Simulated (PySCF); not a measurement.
```xyz
13
charge 0, multiplicity 1
C     2.3101   -0.3239    0.0534
S     1.3524    0.1229   -1.4331
C    -0.2496    0.2315   -0.7169
C    -0.8845   -0.7259    0.1204
C    -2.1102   -0.2123    0.3984
O    -2.2821    0.9734   -0.2083
C    -1.1518    1.2426   -0.8814
H     3.3429   -0.4145   -0.2640
H     1.9597   -1.2693    0.4558
H     2.2128    0.4668    0.7919
H    -0.4782   -1.6578    0.4534
H    -2.9183   -0.5832    0.9968
H    -1.1076    2.1502   -1.4487
```

Geometry: an image of a reaction path computed with GFN2-xTB, not a minimum.

Describe the molecule in this file.

It has 13 atoms: 5 carbon, 6 hydrogen, 1 oxygen and 1 sulfur (C₅H₆OS). SMILES: `CSc1ccoc1`. Independent rings (smallest set): 1 of 5 members, 1 of them aromatic. Among its groups: thioether. Coordination: 1 C tetrahedral; 1 S bent; 4 C trigonal planar; 1 O bent.

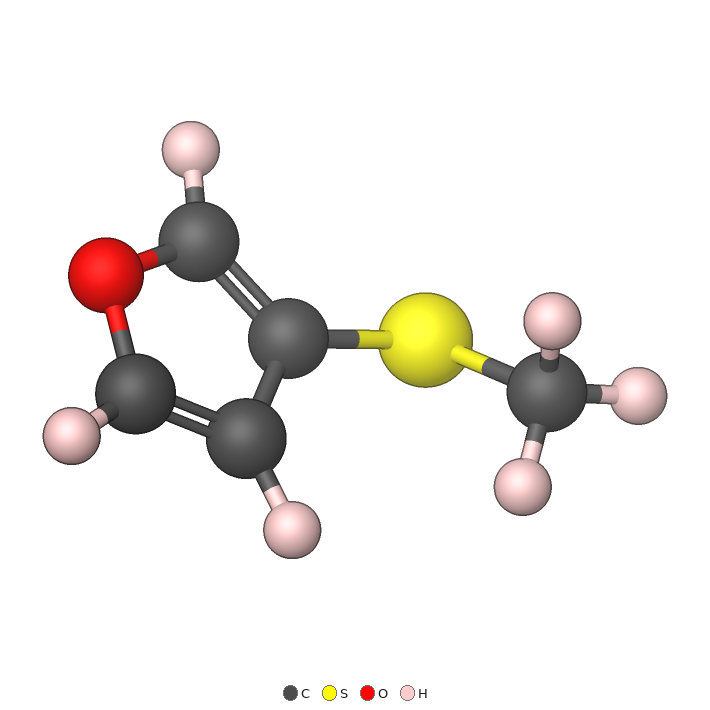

Run time: the PBE0/pcSseg-1 NMR shielding run behind this (13 atoms in its input) took 15 s of wall time on one thread of Intel Xeon Platinum 8559C, with a peak memory of 0.75 GiB. The host was shared with other jobs.
